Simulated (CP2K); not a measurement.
## Inner-shell spectrum of hydrogen sulfide

Wanted: line positions and strengths at the S L₂,₃ edge of hydrogen sulfide.

Calculated with CP2K 2026.2; linear-response TDDFT with core-valence separation, all-electron GAPW.

### 1. The starting structure

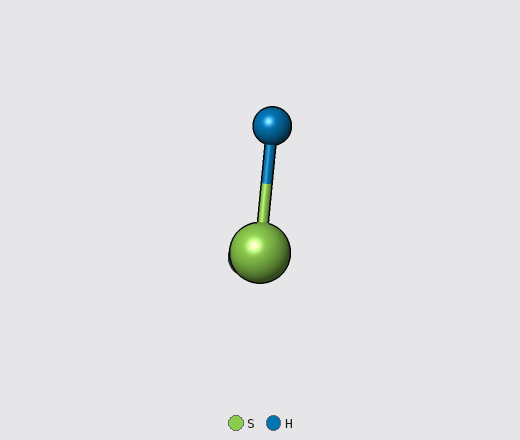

The cell as given, from a free direction (sulfur green, hydrogen blue).

Bond lengths: S1–H2 1.341 Å, S1–H3 1.341 Å. Angles: H2–S1–H3 93.4°.

### 2. Geometry

The start structure is a rough guess, built from the bonding pattern.

Contents of run.inp:

```
&GLOBAL
  PROJECT mol
  RUN_TYPE GEO_OPT
  PRINT_LEVEL LOW
  PREFERRED_DIAG_LIBRARY SCALAPACK
&END GLOBAL
&MOTION
  &GEO_OPT
    OPTIMIZER BFGS
    MAX_ITER 60
    MAX_FORCE 6.0E-4
    MAX_DR 6.0E-3
    RMS_DR 3.0E-3
  &END GEO_OPT
&END MOTION
&FORCE_EVAL
  &DFT
    BASIS_SET_FILE_NAME BASIS_MOLOPT_UZH
    POTENTIAL_FILE_NAME POTENTIAL_UZH
    CHARGE 0
    &MGRID
      CUTOFF 320
      REL_CUTOFF 40
    &END MGRID
    &SCF
      EPS_SCF 1.0E-6
      MAX_SCF 60
    &END SCF
    &XC
      &XC_FUNCTIONAL PBE
      &END XC_FUNCTIONAL
    &END XC
  &END DFT
  &SUBSYS
    &CELL
      ABC 9 9 9
      PERIODIC XYZ
    &END CELL
    &TOPOLOGY
      &CENTER_COORDINATES
      &END CENTER_COORDINATES
    &END TOPOLOGY
    &COORD
      S    -0.036100    0.612200    0.000000
      H    -0.956000   -0.363500    0.000000
      H     0.992100   -0.248700    0.000000
    &END COORD
    &KIND S
      BASIS_SET TZV2P-MOLOPT-PBE-GTH-q6
      POTENTIAL GTH-PBE-q6
    &END KIND
    &KIND H
      BASIS_SET TZV2P-MOLOPT-PBE-GTH-q1
      POTENTIAL GTH-PBE-q1
    &END KIND
  &END SUBSYS
&END FORCE_EVAL
```

Run with:

```
$ OMP_NUM_THREADS=2 cp2k.psmp -i run.inp -o run.out
```

Numbers of over 12 decimals in the logs are rounded to 6 here.

The log of the run:

```text
 [... set-up and first SCF ...]
    11 DIIS/Diag.  0.32E-06    0.2     0.00000042       -11.3903157297 -4.37E-11
  *** SCF run converged in    11 steps ***
  Electronic density on regular grids:         -8.0000000001       -0.0000000001
  Core density on regular grids:                7.9999999992       -0.0000000008
  Total charge density on r-space grids:       -0.0000000009
  Total charge density g-space grids:          -0.0000000009
  Overlap energy of the core charge distribution:               2.47655e-07
[...]
Total charge density on r-space grids:       -0.0000000008
  Total charge density g-space grids:          -0.0000000008
  Overlap energy of the core charge distribution:               2.02585e-07
  Self energy of the core charge distribution:                -26.985541
  Core Hamiltonian energy:                                      6.323518
  Hartree energy:                                              12.192430
  Exchange-correlation energy:                                 -2.920878
  Total energy:                                               -11.390472
 ENERGY| Total FORCE_EVAL ( QS ) energy [hartree]            -11.390472
```

Wall time 9.5 s (2 threads of Arm Neoverse V2, shared host); peak memory 0.49 GiB.

The optimisation converged. Bond lengths (Å): S–H 1.350.

### 3. S L₂,₃ edge, PBEh(45%), aug-cc-pVTZ

One atom of each bonding pattern is excited: S1 (bonded to 2 H).

Contents of run.inp:

```
&GLOBAL
  PROJECT mol
  RUN_TYPE ENERGY
  PRINT_LEVEL LOW
  PREFERRED_DIAG_LIBRARY SCALAPACK
&END GLOBAL
&FORCE_EVAL
  &DFT
    BASIS_SET_FILE_NAME EMSL_BASIS_SETS
    POTENTIAL_FILE_NAME POTENTIAL
    AUTO_BASIS RI_XAS MEDIUM
    CHARGE 0
    &MGRID
      CUTOFF 300
      REL_CUTOFF 50
      NGRIDS 5
    &END MGRID
    &QS
      METHOD GAPW
    &END QS
    &POISSON
      PERIODIC NONE
      PSOLVER WAVELET
    &END POISSON
    &SCF
      SCF_GUESS ATOMIC
      EPS_SCF 1.0E-07
      MAX_SCF 60
    &END SCF
    &RELATIVISTIC
      METHOD ZORA
      ZORA_TYPE MP
      TRANSFORMATION ATOM
    &END RELATIVISTIC
    &XC
      &XC_FUNCTIONAL
        &HYB_GGA_XC_PBEH
          _BETA 0.45
        &END HYB_GGA_XC_PBEH
      &END XC_FUNCTIONAL
      &HF
        FRACTION 0.45
        &MEMORY
          MAX_MEMORY 3000
        &END MEMORY
      &END HF
    &END XC
    &XAS_TDP
      &DONOR_STATES
        DEFINE_EXCITED BY_INDEX
        ATOM_LIST 1
        STATE_TYPES 2p
        N_SEARCH 5
        LOCALIZE
      &END DONOR_STATES
      TAMM_DANCOFF T
      N_EXCITED 16
      EXCITATIONS RCS_SINGLET
      EXCITATIONS RCS_TRIPLET
      SOC
      GRID S 150 200
      &KERNEL
        RI_REGION 3
        &XC_FUNCTIONAL
          &HYB_GGA_XC_PBEH
            _BETA 0.45
          &END HYB_GGA_XC_PBEH
        &END XC_FUNCTIONAL
        &EXACT_EXCHANGE
          FRACTION 0.45
        &END EXACT_EXCHANGE
      &END KERNEL
    &END XAS_TDP
    &LOCALIZE
    &END LOCALIZE
  &END DFT
  &SUBSYS
    &CELL
      ABC 10 10 10
      PERIODIC NONE
    &END CELL
    &TOPOLOGY
      &CENTER_COORDINATES
      &END CENTER_COORDINATES
    &END TOPOLOGY
    &COORD
      S    -0.036967    0.627158    0.000000
      H    -0.945818   -0.370416    0.000000
      H     0.982785   -0.256741    0.000000
    &END COORD
    &KIND S
      BASIS_SET aug-cc-pVTZ
      POTENTIAL ALL
    &END KIND
    &KIND H
      BASIS_SET aug-cc-pVTZ
      POTENTIAL ALL
    &END KIND
  &END SUBSYS
&END FORCE_EVAL
```

The log of the run:

```text
[banner, memory and clock lines left out]
 [... set-up lines ...]
 [... banner ...]
 TOTAL NUMBERS AND MAXIMUM NUMBERS
  Total number of            - Atomic kinds:                                   2
                             - Atoms:                                          3
                             - Shell sets:                                    31
                             - Shells:                                        34
                             - Primitive Cartesian functions:                 53
                             - Cartesian basis functions:                    109
                             - Spherical basis functions:                     96
  Maximum angular momentum of the orbital basis functions:                     3
 SCF PARAMETERS         Density guess:                                    ATOMIC
                        max_scf:                                              60
                        max_scf_history:                                       0
                        max_diis:                                              4
                        eps_scf:                                        1.00E-07
                        eps_scf_history:                                0.00E+00
                        eps_diis:                                       1.00E-01
                        eps_eigval:                                     1.00E-05
                        level_shift [a.u.]:                             0.000000
                        Mixing method:                           DIRECT_P_MIXING
                        No outer SCF
 Extrapolation method: initial_guess
 Number of electrons:                                                         18
 Number of occupied orbitals:                                                  9
 Number of molecular orbitals:                                                 9
 Number of orbital functions:                                                 96
 Number of independent orbital functions:                                     96
 SCF WAVEFUNCTION OPTIMIZATION
  Step     Update method      Time    Convergence         Total energy    Change
     1 P_Mix/Diag. 0.40E+00    3.2     0.32104912      -400.7982685387 -4.01E+02
     2 P_Mix/Diag. 0.40E+00    0.7     0.18775699      -400.7849668862  1.33E-02
     3 P_Mix/Diag. 0.40E+00    0.7     0.11037452      -400.7879674968 -3.00E-03
     4 P_Mix/Diag. 0.40E+00    0.7     0.06509211      -400.7940659864 -6.10E-03
     5 DIIS/Diag.  0.55E-02    0.7     0.03757536      -400.7993563963 -5.29E-03
     6 DIIS/Diag.  0.66E-03    0.7     0.00053473      -400.8098039795 -1.04E-02
     7 DIIS/Diag.  0.15E-03    0.7     0.00027369      -400.8098045228 -5.43E-07
     8 DIIS/Diag.  0.15E-03    0.7     0.00019931      -400.8098045181  4.72E-09
     9 DIIS/Diag.  0.41E-04    0.7     0.00002905      -400.8098045487 -3.07E-08
    10 DIIS/Diag.  0.86E-05    0.7     0.00000475      -400.8098045501 -1.40E-09
    11 DIIS/Diag.  0.72E-06    0.7     0.00000037      -400.8098045502 -4.79E-11
    12 DIIS/Diag.  0.13E-06    0.7     0.00000004      -400.8098045502 -3.41E-13
  *** SCF run converged in    12 steps ***
  Electronic density on regular grids:         -9.5588242124        8.4411757876
  Core density on regular grids:               18.0000000000       -0.0000000000
  Hard and soft densities (Lebedev):          -43.2126712977      -34.7714953198
  Total Rho_soft + Rho1_hard - Rho1_soft      -18.0000001903
  Total charge density (r-space):              -0.0000001903
  Total Rho_soft + Rho0_soft (g-space):        -0.0000002035
  Overlap energy of the core charge distribution:               5.27468e-07
  Self energy of the core charge distribution:               -174.764440
  Core Hamiltonian energy:                                   -228.982888
  Hartree energy:                                              40.626110
  Exchange-correlation energy:                                 -2.386476
  Hartree-Fock Exchange energy:                               -11.578604
  GAPW| Exc from hard and soft atomic rho1:                   -12.350659
  GAPW| local Eh = 1 center integrals:                        -11.372848
  Total energy:                                              -400.809805
  !===========================================================================!
  !                              XAS TDP                                      !
  !    Starting TDDFPT driven X-rays absorption spectroscopy calculations     !
  !===========================================================================!
  # Create and initialize the XAS_TDP environment
 LOCALIZE| The spread relative to a set of orbitals is computed
 LOCALIZE| Orbitals to be localized: Those with index between          1 and        5
 LOCALIZE| Spread defined by the Berry phase operator
 LOCALIZE| Optimal unitary transformation generated by Jacobi algorithm
  XAS_TDP| Reference calculation: Restricted Closed-Shell Kohn-Sham
  XAS_TDP| Tamm-Dancoff Approximation (TDA): On
  XAS_TDP| Transition Dipole Representation: VELOCITY
  XAS_TDP| EPS_PGF_XAS: 1.0E-05 (= EPS_PGF_ORB)
  XAS_TDP| EPS_FILTER: 1.0E-10
  XAS_TDP| Radial Grid(s) Info: Kind,  na,  nr
                                   S, 150, 200
  XAS_TDP| RI Region's Radius:  3.00 Ang
  XAS_TDP| XC Kernel Functional(s) used for the kernel:
 [... set-up lines ...]
  XAS_TDP| Exact Exchange Kernel: Yes
  EXACT_EXCHANGE| Scale: 0.450
  EXACT_EXCHANGE| Potential : Coulomb
  EXACT_EXCHANGE| EPS_SCREENING: 1.0E-08
  XAS_TDP| Overlap matrix occupation:  1.00
  # Localizing core orbitals for better identification
    Spread Functional     sum_in -w_i ln(|z_in|^2)    sum_in w_i(1-|z_in|^2)
                          sum_in w_i(1-|z_in|^2)/n
    Initial Spread (Berry) :                 1.0139401010        1.0082914325
                                             0.2016582865
    Localization by iterative Jacobi rotation
    Localization  for spin   1 converged in   2576 iterations
    Spread Functional     sum_in -w_i ln(|z_in|^2)    sum_in w_i(1-|z_in|^2)
                          sum_in w_i(1-|z_in|^2)/n
    Total Spread (Berry) :                   0.8054066609        0.8025087645
                                             0.1605017529
  # Diagonalize localized MOs wrt the KS matrix in the subspace of each excited
    atom for better donor state identification.
  # Assign the relevant subset of the    5  lowest energy MOs to excited atoms
                    Associated    Associated        Distance to   MO spread (Ang^2)
  Spin  MO index    atom index     atom kind    MO center (Ang)   -w_i ln(|z_ij|^2)
     1         1             1             S          9.434E-07           3.542E-03
     1         2             1             S          1.782E-03           7.580E-02
     1         3             1             S          3.042E-04           6.832E-02
     1         4             1             S          1.507E-03           6.825E-02
     1         5             1             S          7.360E-05           6.802E-02
  # Integrating the xc kernel on the atomic grids ...
      Excited atom, natoms in RI_REGION:
                 1                    3
  # Computing the RI 3-center Coulomb integrals ...
  # Computing the RI 3-center Exchange integrals for batch    1(/   1) of 1 atoms of kind: S
  # Start of calculations for donor state of type 2p for atom   1 of kind S
    The following localized MO(s) have been associated with the donor state(s)
    based on the overlap with the components of a minimal STO basis:
                                             Spin   MO index     overlap(sum)
                                                1          3          1.06724
                                                1          4          1.06242
                                                1          5          0.99709
    The next best overlap for spin 1 is 0.00807 for MO with index    2
    Mulliken population analysis retricted to the associated MO(s) yields:
                                                  Spin  MO index     charge
                                                     1         3      1.018
                                                     1         4      1.012
                                                     1         5      1.001
    Calculations done:
    First singlet XAS excitation energy (eV):                163.030020
    First triplet XAS excitation energy (eV):                162.602197
    First SOC XAS excitation energy (eV):                    162.299027
  !===========================================================================!
  !     End of TDDFPT driven X-rays absorption spectroscopy calculations      !
  !===========================================================================!
 ENERGY| Total FORCE_EVAL ( QS ) energy [hartree]           -400.809805
```

The job ended after 20 s (2 threads; peak memory 0.96 GiB).

96 basis functions. The leading line of an atom is its first one with 35 % of the strongest within 2.5 eV of its lowest line over the strength cut. The first lines with a strength over 0.0003, states within 0.01 eV together:

```
              atom  energy (eV)  states  strength, one atom
S1 (bonded to 2 H)       162.33       1              0.0006
                         162.66       1              0.0027
                         162.90       1              0.0025
                         163.16       2              0.0003
                         163.50       1              0.0050
                         163.52       1              0.0012
                         163.61       1              0.0025
```

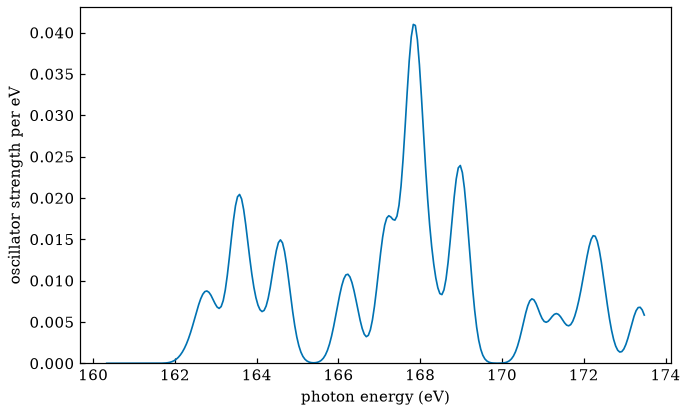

The S L₂,₃ spectrum of all atoms, Gaussian full width 0.5 eV.

### 4. GW2X correction, S L₂,₃ edge

Changed: GW2X switched on. The orbitals of the earlier run with this functional and basis are copied in, so most of the SCF is skipped.

run.inp: that of step 3 with these lines changed.

```diff
@@ -25,3 +25,3 @@
     &SCF
-      SCF_GUESS ATOMIC
+      SCF_GUESS RESTART
       EPS_SCF 1.0E-07
@@ -72,2 +72,4 @@
       &END KERNEL
+      &GW2X
+      &END GW2X
     &END XAS_TDP
```

The log of the run:

```text
 [... SCF ...]
 Total energy:                                              -400.809805
 [...]
  # Start of calculations for donor state of type 2p for atom   1 of kind S
    The following localized MO(s) have been associated with the donor state(s)
    based on the overlap with the components of a minimal STO basis:
                                             Spin   MO index     overlap(sum)
                                                1          3          1.06724
                                                1          4          1.06242
                                                1          5          0.99709
    The next best overlap for spin 1 is 0.00807 for MO with index    2
    Mulliken population analysis retricted to the associated MO(s) yields:
                                                  Spin  MO index     charge
                                                     1         3      1.018
                                                     1         4      1.012
                                                     1         5      1.001
    - GW2X correction for donor MO with spin  1 and MO index    3:
                             iteration                convergence (eV)
                                     1                        9.671904
                                     2                        0.945584
                                     3                       -0.031086
                                     4                       -0.021162
[...]
Final GW2X shift for this donor MO (eV):   2.678040
    - GW2X correction for donor MO with spin  1 and MO index    4:
                             iteration                convergence (eV)
[...]
Final GW2X shift for this donor MO (eV):   2.691493
    - GW2X correction for donor MO with spin  1 and MO index    5:
                             iteration                convergence (eV)
[...]
4                        0.067670
                                     5                        0.000289
      Final GW2X shift for this donor MO (eV):   2.726772
    Calculations done:
    First singlet XAS excitation energy (eV):                165.721511
    First triplet XAS excitation energy (eV):                165.280490
    First SOC XAS excitation energy (eV):                    164.981965
    Ionization potentials for XPS (GW2X + SOC):              170.867931
                                                             169.773892
                                                             169.686823
  !===========================================================================!
  !     End of TDDFPT driven X-rays absorption spectroscopy calculations      !
  !===========================================================================!
 ENERGY| Total FORCE_EVAL ( QS ) energy [hartree]           -400.224297
```

It took 12 s on 2 threads; peak memory 0.98 GiB.

The closing ENERGY line (-400.224 Ha) differs from the SCF total energy (-400.810 Ha); it is printed after the GW2X step and isn't used here.

The lowest line over the strength cut lies at 165.02 eV, against 162.33 eV (PBEh(45%), aug-cc-pVTZ).

Core ionisation energies at this level: S1 169.69/169.77/170.87 eV; the 2p½ level lies 1.14 eV above the 2p3/2 pair.

### 5. Another functional, S L₂,₃ edge

Changed: functional from PBEh(45%) to PBE.

run.inp: that of step 3 with these lines changed.

```diff
@@ -36,12 +36,5 @@
       &XC_FUNCTIONAL
-        &HYB_GGA_XC_PBEH
-          _BETA 0.45
-        &END HYB_GGA_XC_PBEH
+        &PBE
+        &END PBE
       &END XC_FUNCTIONAL
-      &HF
-        FRACTION 0.45
-        &MEMORY
-          MAX_MEMORY 3000
-        &END MEMORY
-      &END HF
     &END XC
@@ -64,9 +57,5 @@
         &XC_FUNCTIONAL
-          &HYB_GGA_XC_PBEH
-            _BETA 0.45
-          &END HYB_GGA_XC_PBEH
+          &PBE
+          &END PBE
         &END XC_FUNCTIONAL
-        &EXACT_EXCHANGE
-          FRACTION 0.45
-        &END EXACT_EXCHANGE
       &END KERNEL
```

The log of the run:

```text
 [... SCF ...]
 Total energy:                                              -400.744601
 [...]
  # Start of calculations for donor state of type 2p for atom   1 of kind S
    The following localized MO(s) have been associated with the donor state(s)
    based on the overlap with the components of a minimal STO basis:
                                             Spin   MO index     overlap(sum)
                                                1          3          1.06870
[...]
1         5      1.001
    Calculations done:
    First singlet XAS excitation energy (eV):                154.469491
    First triplet XAS excitation energy (eV):                154.355799
    First SOC XAS excitation energy (eV):                    154.019124
  !===========================================================================!
  !     End of TDDFPT driven X-rays absorption spectroscopy calculations      !
  !===========================================================================!
 ENERGY| Total FORCE_EVAL ( QS ) energy [hartree]           -400.744601
```

Wall time 15 s (2 threads); peak memory 0.72 GiB; 26 s of CPU time.

The lowest line over the strength cut lies at 154.09 eV, against 162.33 eV (PBEh(45%), aug-cc-pVTZ).

(Continued in part 2 of 2.)

[Banner, clock and machine lines of the logs are left out without a mark of their own.]

[Logs are printed without paths, hosts, clocks, repeated set-up lines and the standing remarks that a program may print on its own settings, such as how far it seeks lower states.]

[Hosts, paths, dates, database ids (printed as entryN), source tags and the programs' standing remarks are cut or masked in the printed files.]
